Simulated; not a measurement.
# Lu2Ta: a trial structure relaxed

Aim: relax a trial structure of Lu2Ta and see where it ends.

Method: DFT PBE, scalar-relativistic, plane waves, PAW.

1 further run of the same task is left out (it didn't finish).

## 1. The system as given

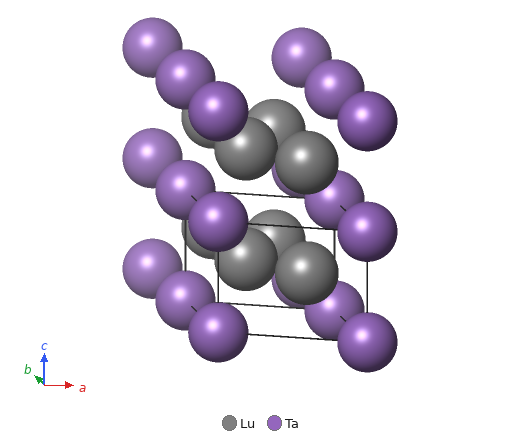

Start, viewed slightly off an axis; lutetium grey, tantalum purple. 1×2×2 cells are drawn. Atoms on the faces are drawn again on the opposite ones.

As a file:

```cif
data_structure
_symmetry_space_group_name_H-M 'P6/mmm'
_symmetry_Int_Tables_number 191
_cell_length_a 4.4775
_cell_length_b 4.4775
_cell_length_c 3.2293
_cell_angle_alpha 90.000
_cell_angle_beta 90.000
_cell_angle_gamma 120.000
_cell_volume 56.07
loop_
_atom_site_label
_atom_site_type_symbol
_atom_site_symmetry_multiplicity
_atom_site_Wyckoff_symbol
_atom_site_fract_x
_atom_site_fract_y
_atom_site_fract_z
_atom_site_occupancy
Lu1 Lu 2 d 0.33333 0.66667 0.50000 1
Ta1 Ta 1 a 0.00000 0.00000 0.00000 1
```

A structure generator made this guess: species swapped into a database cell of HoHg2 (P6/mmm, No. 191), with Ta on the Ho sites and Lu on the Hg sites. Its size is a rough estimate.

## 2. The guess as it stands, on a coarse mesh

File input.yaml:

```yaml
crystal:
  lattice:
    - [4.47752749, 0.0, 0.0]
    - [-2.23876374, 3.87765255, 0.0]
    - [0.0, 0.0, 3.22926401]
  atoms:
    - { symbol: Lu, position: [0.33333333, 0.66666667, 0.5] }
    - { symbol: Lu, position: [0.66666667, 0.33333333, 0.5] }
    - { symbol: Ta, position: [0.0, 0.0, 0.0] }
basis:
  ecutwfc: 420
kpoints:
  mp_grid: { grid: [6, 6, 6] }
hamiltonian:
  xc: pbe
scf:
  occupations: { method: gaussian, width: 0.1 }
  lower_state_search: "off"
output:
  forces: true
  stress: true
  eigenvalues: true
```

Command:

```bash
$ dft run input.yaml --threads 1 --pin off --max-ram 2560MiB --backend cpu --events-out ev --progress --plain --runs-dir out
```

The program printed, shortened:

```text
Warning: RAYON_NUM_THREADS=1 ignored (pool sized by the plan → 1); use --threads N
[...]
Pseudopotentials: kind: paw
Pseudopotential: Lu, paw, valence charge 25, recommended cutoff 420 eV (normal), Lu.paw
Pseudopotential: Ta, paw, valence charge 13, recommended cutoff 420 eV (normal), Ta.paw
Functional definition: PBE
[...]
Crystal: 3 atoms, lattice volume = 56.067 Å³
Basis set: ecut = 420 eV, 1085 PW (Γ), exchange–correlation on 60×60×48 points (8 copies of the dense FFT grid, shifted against one another)
Bands: 38, of which v1, the nominal top of the filled ones, is band 32 counted from 1 (31 counted from 0)
Symmetry: 24 space group operations
Space group: P6/mmm (ITA 191), of the structure as read, at distance tolerance 3.8e-5 Å
k-points: 28 of 216
[...]
SCF iter   1: F=—  HF=-39394.288833 eV  |F-HF|=—  |Δ(HF+E_count)|=         —  Δρ=1.12e-2  dr2=1.18e-1  ethr=1.77e-3  ⟨swp⟩=6.5  Hψ=5557  notcnv=0
[...]
SCF iter   9: F=-39394.267808 eV  HF=-39394.267808 eV  |F-HF|=2.43e-9  |Δ(HF+E_count)|=   2.59e-8  Δρ=2.16e-6  dr2=2.15e-9  ethr=1.06e-10  ⟨swp⟩=6.2  Hψ=5136  notcnv=0
[...]
SCF converged after 9 iterations
Free energy (F): -39394.267808 eV
[...]
E sigma→0 (E₀):  -39394.264878 eV
Entropy (-TS):   -0.005860 eV (-1.953 meV/atom)
Fermi energy:    20.739682 eV
[...]
--- Forces (eV/Å), atoms counted from 1 ---
  atom   1  Lu    -0.00000000     0.00000000     0.00000000
  atom   2  Lu    -0.00000000    -0.00000000     0.00000000
  atom   3  Ta     0.00000000     0.00000000     0.00000000
[...]
--- Stress (GPa, compression-positive) ---
       40.168433      -0.000000       0.000000
       -0.000000      40.168433       0.000000
        0.000000       0.000000       5.958841
  P = ⅓ Tr σ = 28.7652 GPa (287.652 kbar)
--- Band table (eV; the first three rows and the last of 28) ---
[...]
```

Wall time 4.2 s (1 thread of Intel Xeon at 2.70GHz, shared host); peak memory 0.38 GiB.

Read-out: pressure 28.8 GPa, largest force 0.00 eV/Å, gap on this mesh none (metal). A cheap, loose relaxation comes first.

## 3. Rough relaxation on the coarse mesh

Changes to input.yaml since step 2:

```diff
@@ -22 +22,6 @@
   eigenvalues: true
+relax:
+  adjacent_minimum: "off"
+  f_tol: 0.04
+  max_steps: 70
+  cell: { stress_tol: 0.4 }
```

Command:

```bash
$ dft run input.yaml --threads 1 --pin off --max-ram 2560MiB --backend cpu --events-out ev --progress --plain --runs-dir out
```

The program printed:

```text
Warning: RAYON_NUM_THREADS=1 ignored (pool sized by the plan → 1); use --threads N
Engine: dft, x86_64-unknown-linux-gnu
Pseudopotentials: kind: paw
Pseudopotential: Lu, paw, valence charge 25, recommended cutoff 420 eV (normal), Lu.paw
Pseudopotential: Ta, paw, valence charge 13, recommended cutoff 420 eV (normal), Ta.paw
Functional definition: PBE
  parameter kappa = 0.804
  parameter beta = 0.06672455060314922
  exchange = pbe_x(kappa = kappa, mu = beta*pi^2/3)
  correlation = pbe_c(beta = beta)
Crystal: 3 atoms, lattice volume = 56.067 Å³
Basis set: ecut = 420 eV, 1085 PW (Γ), exchange–correlation on 60×60×48 points (8 copies of the dense FFT grid, shifted against one another)
Bands: 38, of which v1, the nominal top of the filled ones, is band 32 counted from 1 (31 counted from 0)
Symmetry: 24 space group operations
Space group: P6/mmm (ITA 191), of the structure as read, at distance tolerance 3.8e-5 Å
k-points: 28 of 216
Non-local potential: Lu, projectors of the file, l = 0: 3, l = 1: 2, l = 2: 2, l = 3: 3
Non-local potential: Ta, projectors of the file, l = 0: 3, l = 1: 2, l = 2: 2, l = 3: 1
PAW form: soft (Blöchl's): semilocal exchange-correlation on the pseudo side does not see the compensation charge
PAW one-centre angular grid: Lu, 590 points (default); XC on 64 Gauss nodes
PAW one-centre angular grid: Ta, 590 points (default); XC on 64 Gauss nodes
Initial density: superposition of atomic densities (neutral atoms: chi_scale 0, normalization atom), corrected by the library's trained network
Initial wavefunctions: pseudopotential atomic-orbital guess
Functional: x = pbe(κ = 0.804, μ = 0.2195149727645171), c = pbe(β = 0.06672455060314922)
SCF iter   1: F=—  HF=-39394.288831 eV  |F-HF|=—  |Δ(HF+E_count)|=         —  Δρ=1.12e-2  dr2=1.18e-1  ethr=1.77e-3  ⟨swp⟩=6.5  Hψ=5557  notcnv=0
preconditioner: auto → Kerker (q_TF=auto, 2.782 Å⁻¹)  [metal: Δε(μ)=0.049 eV  Ē_g=14.138 eV  σ=0.100 eV  W_gap=0.26  n_scr=20 (ndim 8)  ℏωp=37.4 eV  f_vac=0.000  D(μ)=1.06/eV (n_scr^D=6)]
SCF iter   2: F=—  HF=-39394.270438 eV  |F-HF|=—  |Δ(HF+E_count)|=   1.84e-2  Δρ=5.37e-3  dr2=1.75e-2  ethr=1.87e-4  ⟨swp⟩=2.4  Hψ=1827  notcnv=0  defer=8
SCF iter   3: F=—  HF=-39394.268012 eV  |F-HF|=—  |Δ(HF+E_count)|=   2.43e-3  Δρ=1.40e-3  dr2=7.48e-4  ethr=2.77e-5  ⟨swp⟩=2.2  Hψ=1783  notcnv=0  defer=8
SCF iter   4: F=—  HF=-39394.268499 eV  |F-HF|=—  |Δ(HF+E_count)|=   4.87e-4  Δρ=1.29e-3  dr2=7.11e-4  ethr=1.19e-6  ⟨swp⟩=3.1  Hψ=2632  notcnv=0  defer=8
SCF iter   5: F=—  HF=-39394.267839 eV  |F-HF|=—  |Δ(HF+E_count)|=   6.60e-4  Δρ=2.63e-4  dr2=4.89e-5  ethr=1.13e-6  ⟨swp⟩=3.0  Hψ=2260  notcnv=0  defer=8
SCF iter   6: F=—  HF=-39394.267809 eV  |F-HF|=—  |Δ(HF+E_count)|=   2.99e-5  Δρ=7.41e-5  dr2=3.54e-6  ethr=7.76e-8  ⟨swp⟩=2.2  Hψ=1900  notcnv=0  defer=8
SCF iter   7: F=—  HF=-39394.267808 eV  |F-HF|=—  |Δ(HF+E_count)|=   1.54e-6  Δρ=1.29e-5  dr2=8.20e-8  ethr=1.59e-10  ⟨swp⟩=12.8  Hψ=8703  notcnv=0
SCF iter   8: F=—  HF=-39394.267808 eV  |F-HF|=—  |Δ(HF+E_count)|=   1.17e-7  Δρ=8.89e-6  dr2=6.68e-8  ethr=1.30e-10  ⟨swp⟩=6.5  Hψ=5496  notcnv=0
SCF iter   9: F=-39394.267808 eV  HF=-39394.267808 eV  |F-HF|=2.43e-9  |Δ(HF+E_count)|=   2.58e-8  Δρ=2.17e-6  dr2=2.15e-9  ethr=1.06e-10  ⟨swp⟩=6.3  Hψ=5163  notcnv=0
SCF 1 converged in 9 iterations: F = -39394.267808 eV  dr2 = 2.15e-9
relax step   1: F+E_penalty+E_count = -39394.26780786 eV  Δ(F+E_penalty+E_count) = +0.000e0 eV  max|allowed force component| = 1.295e-16 eV/Å  Δτ_max = 0.0000 Å  P = +28.765 GPa  Ω = 56.067 Å³  (9 SCF iters, dr2 threshold 1.00e-7 eV, accepted)
Crystal: 3 atoms, lattice volume = 62.084 Å³
Basis set: ecut = 420 eV, 1265 PW (Γ), exchange–correlation on 60×60×48 points (8 copies of the dense FFT grid, shifted against one another)
Initial density: handed on by an earlier stage of this run
Initial wavefunctions: those handed on with the density
iter 1 solved again at ethr=1.20e-4 eV; its pass at ethr=3.10e-3 eV (dr2=7.56e-2 eV) is discarded
SCF iter   1: F=—  HF=-39395.333155 eV  |F-HF|=—  |Δ(HF+E_count)|=         —  Δρ=1.08e-2  dr2=7.49e-2  ethr=1.20e-4  ⟨swp⟩=3.4  Hψ=8986  notcnv=0
preconditioner: auto → Resta (q_TF=auto, 2.735 Å⁻¹)  ε∞=7.4  [insulator: Δε(μ)=0.169 eV  Ē_g=14.054 eV  σ=0.100 eV  W_gap=0.76  n_scr=26 (ndim 8)  ℏωp=35.6 eV  f_vac=0.000  D(μ)=0.79/eV (n_scr^D=0)  ε∞_Penn≈7.4]
SCF iter   2: F=—  HF=-39395.319039 eV  |F-HF|=—  |Δ(HF+E_count)|=   1.41e-2  Δρ=4.27e-3  dr2=2.35e-2  ethr=1.19e-4  ⟨swp⟩=3.0  Hψ=2649  notcnv=0
SCF iter   3: F=—  HF=-39395.311628 eV  |F-HF|=—  |Δ(HF+E_count)|=   7.41e-3  Δρ=3.37e-3  dr2=7.69e-3  ethr=3.74e-5  ⟨swp⟩=3.1  Hψ=2740  notcnv=0  defer=11
SCF iter   4: F=—  HF=-39395.309928 eV  |F-HF|=—  |Δ(HF+E_count)|=   1.70e-3  Δρ=1.38e-3  dr2=1.54e-3  ethr=1.22e-5  ⟨swp⟩=2.5  Hψ=1937  notcnv=0  defer=11
SCF iter   5: F=—  HF=-39395.309547 eV  |F-HF|=—  |Δ(HF+E_count)|=   3.81e-4  Δρ=3.42e-4  dr2=6.33e-5  ethr=2.45e-6  ⟨swp⟩=3.1  Hψ=2396  notcnv=0  defer=11
SCF iter   6: F=—  HF=-39395.309534 eV  |F-HF|=—  |Δ(HF+E_count)|=   1.36e-5  Δρ=7.15e-5  dr2=2.40e-6  ethr=1.00e-7  ⟨swp⟩=3.3  Hψ=2651  notcnv=0  defer=11
SCF iter   7: F=-39395.309535 eV  HF=-39395.309536 eV  |F-HF|=1.47e-7  |Δ(HF+E_count)|=   1.92e-6  Δρ=2.63e-5  dr2=2.59e-7  ethr=4.76e-10  ⟨swp⟩=12.4  Hψ=9803  notcnv=0
SCF 2 converged in 7 iterations: F = -39395.309535 eV  dr2 = 2.59e-7
relax step   2: F+E_penalty+E_count = -39395.30953536 eV  Δ(F+E_penalty+E_count) = -1.042e0 eV  max|allowed force component| = 1.049e-16 eV/Å  Δτ_max = 0.0000 Å  P = +12.733 GPa  Ω = 62.084 Å³  energy of the carried Pulay correction = -2.962e-3 eV  (7 SCF iters, dr2 threshold 3.00e-7 eV, accepted)
Crystal: 3 atoms, lattice volume = 65.382 Å³
Basis set: ecut = 420 eV, 1277 PW (Γ), exchange–correlation on 60×60×48 points (8 copies of the dense FFT grid, shifted against one another)
iter 1 solved again at ethr=1.17e-4 eV; its pass at ethr=3.10e-3 eV (dr2=7.38e-2 eV) is discarded
SCF iter   1: F=—  HF=-39395.850021 eV  |F-HF|=—  |Δ(HF+E_count)|=         —  Δρ=8.74e-3  dr2=7.49e-2  ethr=1.17e-4  ⟨swp⟩=2.5  Hψ=9182  notcnv=0
preconditioner: auto → Kerker (q_TF=auto, 2.711 Å⁻¹)  [metal: Δε(μ)=0.053 eV  Ē_g=13.909 eV  σ=0.100 eV  W_gap=0.29  n_scr=26 (ndim 8)  ℏωp=34.7 eV  f_vac=0.000  D(μ)=3.19/eV (n_scr^D=32)]
SCF iter   2: F=—  HF=-39395.838722 eV  |F-HF|=—  |Δ(HF+E_count)|=   1.13e-2  Δρ=3.81e-3  dr2=1.17e-2  ethr=1.17e-4  ⟨swp⟩=2.7  Hψ=2025  notcnv=0
SCF iter   3: F=—  HF=-39395.837771 eV  |F-HF|=—  |Δ(HF+E_count)|=   9.50e-4  Δρ=2.46e-3  dr2=2.83e-3  ethr=1.85e-5  ⟨swp⟩=3.0  Hψ=2353  notcnv=0
SCF iter   4: F=—  HF=-39395.836174 eV  |F-HF|=—  |Δ(HF+E_count)|=   1.60e-3  Δρ=1.11e-3  dr2=7.19e-4  ethr=4.50e-6  ⟨swp⟩=3.3  Hψ=2785  notcnv=0  defer=2
SCF iter   5: F=—  HF=-39395.836062 eV  |F-HF|=—  |Δ(HF+E_count)|=   1.12e-4  Δρ=2.65e-4  dr2=4.84e-5  ethr=1.14e-6  ⟨swp⟩=2.9  Hψ=2241  notcnv=0  defer=2
SCF iter   6: F=—  HF=-39395.836059 eV  |F-HF|=—  |Δ(HF+E_count)|=   2.86e-6  Δρ=8.98e-5  dr2=3.78e-6  ethr=7.68e-8  ⟨swp⟩=3.2  Hψ=2740  notcnv=0  defer=2
SCF iter   7: F=—  HF=-39395.836059 eV  |F-HF|=—  |Δ(HF+E_count)|=   5.05e-7  Δρ=2.02e-5  dr2=1.37e-7  ethr=4.76e-10  ⟨swp⟩=11.3  Hψ=9015  notcnv=0
SCF iter   8: F=-39395.836059 eV  HF=-39395.836059 eV  |F-HF|=4.39e-8  |Δ(HF+E_count)|=   2.77e-8  Δρ=1.36e-5  dr2=5.46e-8  ethr=2.17e-10  ⟨swp⟩=6.6  Hψ=5326  notcnv=0
SCF 3 converged in 8 iterations: F = -39395.836059 eV  dr2 = 5.46e-8
relax step   3: F+E_penalty+E_count = -39395.83605871 eV  Δ(F+E_penalty+E_count) = -5.265e-1 eV  max|allowed force component| = 1.018e-16 eV/Å  Δτ_max = 0.0000 Å  P = +6.563 GPa  Ω = 65.382 Å³  energy of the carried Pulay correction = -4.690e-3 eV  (8 SCF iters, dr2 threshold 3.00e-7 eV, accepted)
[... 13 lines left out ...]
relax step   4: F+E_penalty+E_count = -39395.97134414 eV  Δ(F+E_penalty+E_count) = -1.353e-1 eV  max|allowed force component| = 8.018e-17 eV/Å  Δτ_max = 0.0000 Å  P = +1.239 GPa  Ω = 69.254 Å³  energy of the carried Pulay correction = -6.417e-3 eV  (8 SCF iters, dr2 threshold 3.00e-7 eV, accepted)
[... 12 lines left out ...]
relax step   5: F+E_penalty+E_count = -39395.97976429 eV  Δ(F+E_penalty+E_count) = -8.420e-3 eV  max|allowed force component| = 5.551e-17 eV/Å  Δτ_max = 0.0000 Å  P = +0.121 GPa  Ω = 70.196 Å³  energy of the carried Pulay correction = -6.839e-3 eV  (7 SCF iters, dr2 threshold 3.00e-7 eV, accepted)
[... 11 lines left out ...]
relax step   6: F+E_penalty+E_count = -39395.99185807 eV  Δ(F+E_penalty+E_count) = -1.209e-2 eV  max|allowed force component| = 5.243e-17 eV/Å  Δτ_max = 0.0000 Å  P = +0.230 GPa  Ω = 70.196 Å³  stress off target by 5.33e-1 GPa  SCF on the basis re-selected at this cell (its energy is not comparable with the rows above)  (6 SCF iters)
[... 11 lines left out ...]
relax step   7: F+E_penalty+E_count = -39395.99368179 eV  Δ(F+E_penalty+E_count) = -1.824e-3 eV  max|allowed force component| = 1.110e-16 eV/Å  Δτ_max = 0.0000 Å  P = -0.019 GPa  Ω = 70.426 Å³  energy of the carried Pulay correction = -7.143e-5 eV  (6 SCF iters, dr2 threshold 3.00e-7 eV, accepted)
iter 1 solved again at ethr=1.55e-7 eV; its pass at ethr=3.10e-3 eV (dr2=9.77e-5 eV) is discarded
SCF iter   1: F=—  HF=-39395.993763 eV  |F-HF|=—  |Δ(HF+E_count)|=         —  Δρ=7.14e-5  dr2=1.49e-7  ethr=1.55e-7  ⟨swp⟩=5.1  Hψ=9259  notcnv=0
preconditioner: auto → Kerker (q_TF=auto, 2.678 Å⁻¹)  [metal: Δε(μ)=0.038 eV  Ē_g=11.171 eV  σ=0.100 eV  W_gap=0.21  n_scr=26 (ndim 8)  ℏωp=31.6 eV  f_vac=0.000  D(μ)=7.09/eV (n_scr^D=100)]
SCF iter   2: F=—  HF=-39395.993769 eV  |F-HF|=—  |Δ(HF+E_count)|=   6.27e-6  Δρ=3.88e-5  dr2=1.10e-7  ethr=2.36e-10  ⟨swp⟩=3.6  Hψ=2862  notcnv=0
SCF iter   3: F=—  HF=-39395.993771 eV  |F-HF|=—  |Δ(HF+E_count)|=   1.79e-6  Δρ=1.94e-5  dr2=2.02e-8  ethr=1.75e-10  ⟨swp⟩=3.2  Hψ=2451  notcnv=0
SCF iter   4: F=—  HF=-39395.993771 eV  |F-HF|=—  |Δ(HF+E_count)|=   6.31e-7  Δρ=4.86e-6  dr2=3.38e-9  ethr=3.20e-11  ⟨swp⟩=3.5  Hψ=2541  notcnv=0
iter 5 did not close the SCF: its close was put off for the readings that it lacked (scf_convergence_deferred on its scf_iter line)
SCF iter   5: F=-39395.993771 eV  HF=-39395.993771 eV  |F-HF|=4.87e-9  |Δ(HF+E_count)|=   3.04e-8  Δρ=1.87e-6  dr2=5.92e-10  ethr=5.37e-12  ⟨swp⟩=2.6  Hψ=1851  notcnv=0
SCF iter   6: F=-39395.993771 eV  HF=-39395.993771 eV  |F-HF|=1.46e-11  |Δ(HF+E_count)|=   5.21e-9  Δρ=3.52e-7  dr2=9.48e-11  ethr=1.00e-12  ⟨swp⟩=5.6  Hψ=6137  notcnv=0
SCF 8 converged in 6 iterations: F = -39395.993771 eV  dr2 = 9.48e-11
relax step   8: F+E_penalty+E_count = -39395.99377140 eV  Δ(F+E_penalty+E_count) = -8.961e-5 eV  max|allowed force component| = 1.018e-16 eV/Å  Δτ_max = 0.0000 Å  P = -0.018 GPa  Ω = 70.426 Å³  stress off target by 2.96e-1 GPa  SCF on the basis re-selected at this cell (its energy is not comparable with the rows above)  (6 SCF iters)
basis re-selected at this cell: Δ(F+E_penalty+E_count) = -8.961e-5 eV, ΔP = +0.000 GPa vs the last step (what re-selecting the basis moved, of the pressure what is left beyond the Pulay correction that the steps carried, after the strain that the cell walked since its last selection, with what the two solves' SCF thresholds leave and, on support functions, any second-order correction that the steps lacked; it is no measure of the basis error at this ecutwfc). This SCF's stress stands 2.96e-1 GPa from its target on what of the cell is left free (relax.cell.stress_tol is 4.00e-1 GPa) and its largest allowed force component is 1.02e-16 eV/Å (relax.f_tol is 4.00e-2 eV/Å): within both
SCF converged after 6 iterations
Free energy (F): -39395.993771 eV
Harris-Foulkes:  -39395.993771 eV  (|F-HF|=1.46e-11)
Internal energy: -39395.958330 eV  (E = F + TS)
E sigma→0 (E₀):  -39395.976051 eV
Entropy (-TS):   -0.035441 eV (-11.814 meV/atom)
Fermi energy:    16.124689 eV
--- Per-component energies (eV) ---
  E_band       = -12.163891
  E_kinetic    = 1205.569109
  E_local      = -13899.901844  (includes V_loc(G=0)·N_el)
  E_nonlocal   = 1164.956925
  E_hartree    = 5823.923786
  E_xc         = -655.463673
  E_vxc        = -721.496772  (∫ρ·V_xc dr)
  E_paw        = -23144.746495  (= ΣΔE_a)
  E_vpaw       = 590.860224  (= ΣTr[D̂ρ^β])
  E_aug_tail   = 0.000215  (compensation charges beyond the density's cutoff)
  E_ewald      = -9890.296354
  E_smearing   = -0.035441  (= −TS)
  E_closure    = 0.000000  (closes the sum)
  Σ components = -39395.993771   (vs F -39395.993771, Δ=0.00e0)
--- Forces (eV/Å), atoms counted from 1 ---
  atom   1  Lu     0.00000000     0.00000000     0.00000000
  atom   2  Lu    -0.00000000    -0.00000000    -0.00000000
  atom   3  Ta     0.00000000     0.00000000     0.00000000
  max |Σ_I F_I| component: 9.25e-18 eV/Å
--- Stress (GPa, compression-positive) ---
        0.120767       0.000000      -0.000000
        0.000000       0.120767      -0.000000
        0.000000      -0.000000      -0.295686
  P = ⅓ Tr σ = -0.0181 GPa (-0.181 kbar)
--- Band table (eV; the first three rows and the last of 28) ---
  k-point 0: bands = ["-51.6927", "-39.6578", "-39.5543", "-18.2088", "-18.2088", "-17.7803", "-10.6973", "-10.6973", "-10.0670", "-10.0044", "-10.0044", "-9.9168", "9.5030", "11.4875", "11.4962", "11.4962", "11.5151", "11.5624", "11.5624", "11.5848", "11.6012", "11.6012", "11.6186", "11.6186", "11.6568", "11.6694", "11.6781", "14.0353", "15.5781", "15.5781", "15.9791", "15.9791", "16.2735", "17.4227", "18.6819", "18.6819", "18.8360", "18.8360"]
  k-point 1: bands = ["-51.6881", "-39.6466", "-39.5435", "-18.1983", "-18.1983", "-17.8769", "-10.6714", "-10.6714", "-10.2736", "-10.1027", "-9.9871", "-9.9871", "10.1610", "11.4944", "11.5136", "11.5136", "11.5174", "11.5491", "11.5766", "11.5766", "11.5920", "11.5920", "11.6115", "11.6115", "11.6175", "11.6706", "11.6783", "14.7926", "15.2395", "15.2395", "15.5674", "15.5674", "17.4905", "18.1222", "18.6379", "18.6379", "18.9935", "18.9935"]
  k-point 2: bands = ["-51.6789", "-39.6240", "-39.5220", "-18.1773", "-18.1773", "-18.0658", "-10.6662", "-10.6192", "-10.6192", "-10.4584", "-9.9523", "-9.9523", "11.4673", "11.5029", "11.5220", "11.5509", "11.5509", "11.5645", "11.5799", "11.5799", "11.5850", "11.5850", "11.6199", "11.6199", "11.6724", "11.6789", "11.8740", "14.5281", "14.5281", "14.8536", "14.8536", "15.5705", "18.2909", "18.2909", "19.3065", "19.3065", "19.8707", "20.2223"]
  k-point 27: bands = ["-51.6743", "-39.5622", "-39.5622", "-18.1685", "-18.1685", "-18.1602", "-10.7386", "-10.7386", "-10.6746", "-10.2707", "-10.2707", "-9.8381", "11.4921", "11.4921", "11.5137", "11.5718", "11.5718", "11.5777", "11.5777", "11.5829", "11.5829", "11.5855", "11.6302", "11.6356", "11.6356", "11.6523", "13.2074", "14.4872", "14.4872", "15.5463", "15.5463", "15.9356", "16.8996", "16.8996", "17.8263", "17.8263", "19.6890", "20.2106"]
--- Relaxed structure (6 steps of the walk, 6 accepted, 2 SCFs on fresh bases) ---
  F+E_penalty+E_count = -39395.99377140 eV   max|allowed force component| = 1.018e-16 eV/Å   (the final SCF, on the basis selected at the relaxed cell)
  cell:  # Å, volume = 70.4258 Å³
    - [5.13914690095561, -3.313310481119276e-9, 0.0]
    - [-2.5695734476083936, 4.450631771664284, 0.0]
    - [0.0, 0.0, 3.079067775331905]
  atoms:
    - { symbol: Lu, position: [0.33333333333333326, 0.6666666666666666, 0.5] }
    - { symbol: Lu, position: [0.6666666666666666, 0.3333333333333333, 0.5] }
    - { symbol: Ta, position: [2.548884192999252e-34, 3.18009447450338e-34, 0.0] }
```

It took 34 s on 1 thread of Intel Xeon at 2.70GHz, shared host; peak memory 0.42 GiB.

Step by step:

| step | energy from step 1 (eV/cell) | largest force component (eV/Å) | pressure (GPa) | volume (Å³) |
| --- | --- | --- | --- | --- |
| 1 | 0.0000 | 0.0000 | 28.77 | 56.07 |
| 2 | -1.0417 | 0.0000 | 12.73 | 62.08 |
| 3 | -1.5683 | 0.0000 | 6.56 | 65.38 |
| 4 | -1.7035 | 0.0000 | 1.24 | 69.25 |
| 5 | -1.7120 | 0.0000 | 0.12 | 70.20 |
| 6 | -1.7241 | 0.0000 | 0.23 | 70.20 |
| 7 | -1.7259 | 0.0000 | -0.02 | 70.43 |
| 8 | -1.7260 | 0.0000 | -0.02 | 70.43 |

Step 1 is the start. Steps 6, 8 each repeat the geometry before them on a plane-wave basis chosen anew, so the energy can jump there without any move.

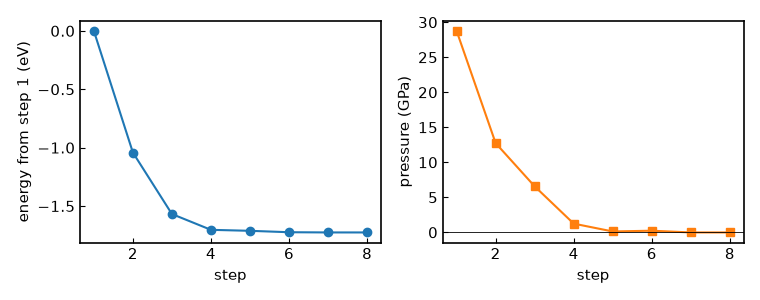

Energy and pressure along the relaxation.

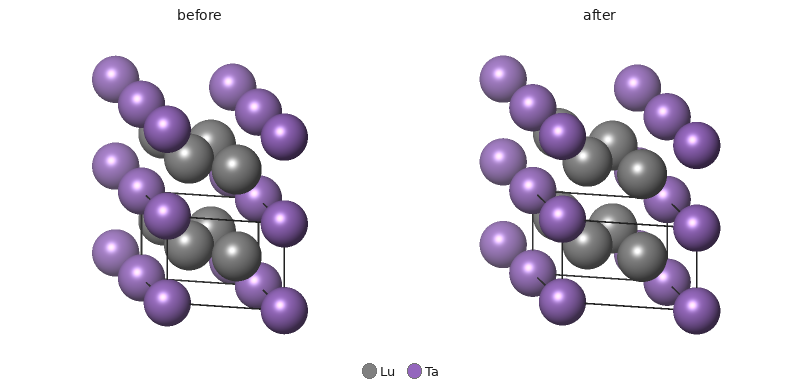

The structure before (left) and after (right) the relaxation, drawn at the same scale.

|  | before | after | change |
| --- | --- | --- | --- |
| a (Å) | 4.478 | 5.139 | +14.8 % |
| b (Å) | 4.478 | 5.139 | +14.8 % |
| c (Å) | 3.229 | 3.079 | -4.7 % |
| volume (Å³/atom) | 18.69 | 23.48 | +25.6 % |
| shortest distance (Å) | 2.585 | 2.967 | +14.8 % |
| space group (0.01 Å) | P6/mmm | P6/mmm | same |

The run keeps the 24 symmetry operations of the start, so it could not have lowered the symmetry.

(Part 1 of 2 ends here.)
